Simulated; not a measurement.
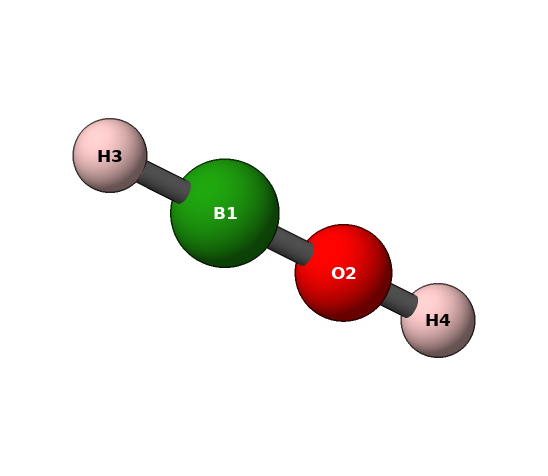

The questions are on Mulliken charges. State: charge +1, singlet. The computed structure is the end point of a PBE0-D4/def2-TZVP optimisation. No frequency run is at hand to confirm it as a minimum. Properties computed with RKS PBE0-D4/def2-TZVP.

List the Mulliken charges.

```
atom  value (e)
  B1       0.33
  O2      −0.04
  H3       0.24
  H4       0.47
```

Mulliken values depend strongly on the basis set and can even reverse the polarity of a bond.

Run time: the PBE0-D4/def2-TZVP run behind this (4 atoms in its input) needed 1.8 s (wall time) on 2 threads of Arm Neoverse V1. The host was shared with other jobs. The program was a development build.
